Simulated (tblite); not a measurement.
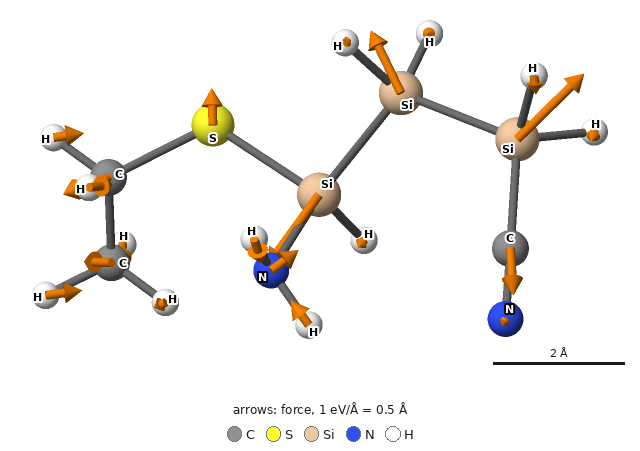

Starting geometry of C₃H₁₂N₂SSi₃ with the computed forces as orange arrows. Style: ball-and-stick. Shown at a tilt.

Level of theory: GFN2-xTB geometry optimisation, gas phase (tblite 0.8.0). 

Question: What follows when this structure is relaxed?

Answer: It isn't relaxed: the largest force vector, on a Si atom, is 2.90 eV/Å. The final displacements have little in common with the starting forces (cosine between the two patterns 0.11). After 210 geometry steps the energy has fallen by 0.944 eV. The atom that moves furthest after the best rigid fit is an H atom (1.15 Å). Largest moves by element: H 1.15 Å, S 0.75 Å, N 0.73 Å, C 0.53 Å, Si 0.38 Å. Among the contacts that change: Si–Si 2.196 → 2.326 Å, C–Si 1.793 → 1.869 Å, N–Si 1.792 → 1.722 Å, C–H 1.136 → 1.088 Å. Bond angles that change, for instance: C–S–Si 114.1° → 101.7°, Si–Si–H 107.2° → 118.9°, Si–Si–C 115.4° → 104.9°. Among other motions, groups turn about S–Si by about 40°, N–Si by about 30°. The run took 11 s on 1 thread of Intel(R) Xeon(R) Processor @ 2.50GHz, on a shared host.
